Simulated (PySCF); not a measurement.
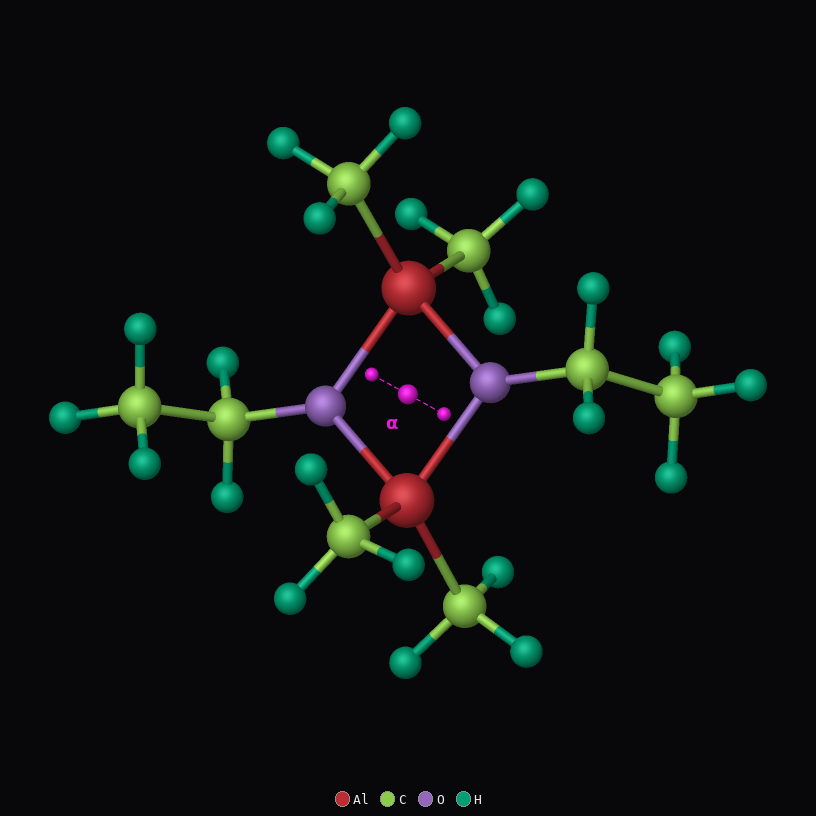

The small points mark where nucleus-independent chemical shifts (NICS) were computed: at the centre of each lettered ring and 1 Å above and below it. The computed structure is the end point of a PBE0-D3(BJ)/def2-SVP optimisation. No frequency run is at hand to confirm it as a minimum. Properties computed with GIAO B3LYP/pcSseg-1 (pcSseg-2 on Al) NMR shielding, non-relativistic, gas phase (PySCF 2.14.0).

Give NICS(0), NICS(1) and the out-of-plane component NICS(1)zz for each ring (means of the two sides).

```
ring  members  NICS(0)  NICS(1)  NICS(1)zz
   α    Al2O2     −7.5     −2.1        0.0
```

Values in ppm.

The B3LYP/pcSseg-1 Al:pcSseg-2 NMR shielding run behind this (34 atoms in its input) took 61 s (wall time) on 2 threads of Intel Xeon 6975P-C, with a peak memory of 2.8 GiB. The host was shared, so the time is rough.
